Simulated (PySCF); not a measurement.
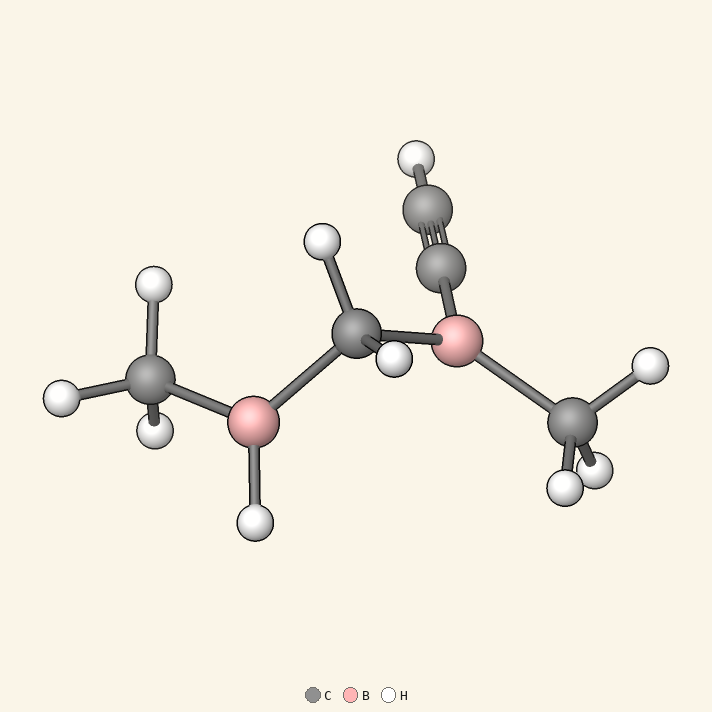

Computed geometry: GFN2-xTB optimisation. No frequency run is at hand to confirm it as a minimum. Method: B3LYP/pcJ-1, gas phase (PySCF 2.14.0).

Give the HOMO energy (Kohn–Sham orbital) at this level.

Answer. −7.58 eV.

Give the dipole moment at this level.

Answer. 0.66 D.

Estimate the HOMO–LUMO gap.

Answer. 5.52 eV.

The geometry is semi-empirical. Around B such bond lengths and angles can be off by a tenth of an ångström or more and by several degrees, and values that hang on the shape move with them.

The B3LYP/pcJ-1 indirect spin-spin coupling run behind this (17 atoms in its input) took 1.7 min (wall time) on one thread (processor not recorded).
